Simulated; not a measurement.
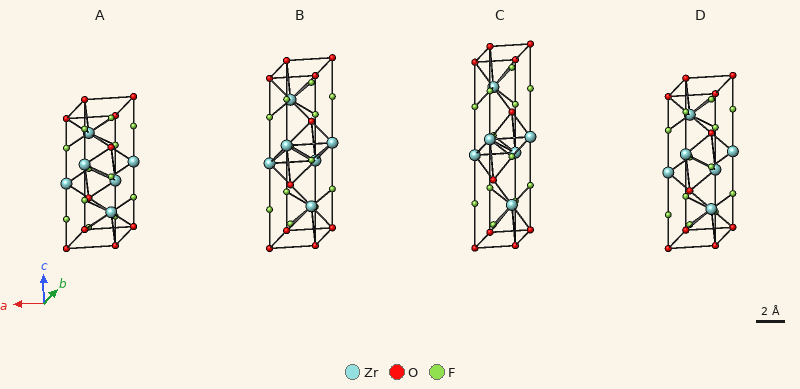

4 geometries from one relaxation of solid ZrOF2 (a generated structure, set up in R-3m) (coarse preliminary run), in shuffled order. The picture is a ball-and-stick view of the conventional cell (3 times the calculation's cell), seen from a free direction. Lengths and directions refer to the drawn axes.

These are results of DFT PBE, scalar-relativistic, plane waves, PAW, not measurements. Set-up: plane-wave cutoff 420 eV; k-point mesh 6 × 6 × 6; occupations gaussian; smearing width 0.1 eV; no spin polarisation; cell and atoms relaxed; force threshold 0.04 eV/Å; at most 70 steps.

> Put them in the order of the run, from the start to the converged end.

C, B, D, A. They are steps 0, 3, 5, 16, at +6.377 eV per cell of the calculation, +2.380 eV per cell of the calculation, +0.972 eV per cell of the calculation relative to the last. The largest moves relative to the cell, 0.14 Å, are those of F atoms. Zr and O stay in place. The drawn cell changes as follows: a = b 3.022 → 3.654 Å (+20.9 %), c 15.087 → 10.548 Å (−30.1 %); the volume changes by +2.2 %. Near-neighbour distances that change, for instance: Zr–Zr 3.022 → 3.654 Å, O–Zr 3.061 → 2.746 Å, F–Zr 2.064 → 2.202 Å. Among the angles between lasting bonds that change: F–Zr–F 94.2° → 112.2°, Zr–F–Zr 94.2° → 112.2°, F–Zr–F 85.8° → 67.8°. The space group stays R-3m (No. 166). The energy falls by 6.377 eV per cell of the calculation in 13 accepted moves (16 points after the start). The largest force component goes from 0.63 to 0.0078 eV/Å. Pressure: 50.67 GPa at the start and 0.00 GPa at the end. At 3 points the geometry stayed and the basis and grid were re-selected for the new cell (energy shift of 0.424 eV per cell of the calculation at most each time). Cost: 15 s on 1 thread of AMD EPYC 9R45 96-Core Processor (Zen 5), with other jobs on the host, peak memory 0.38 GiB.
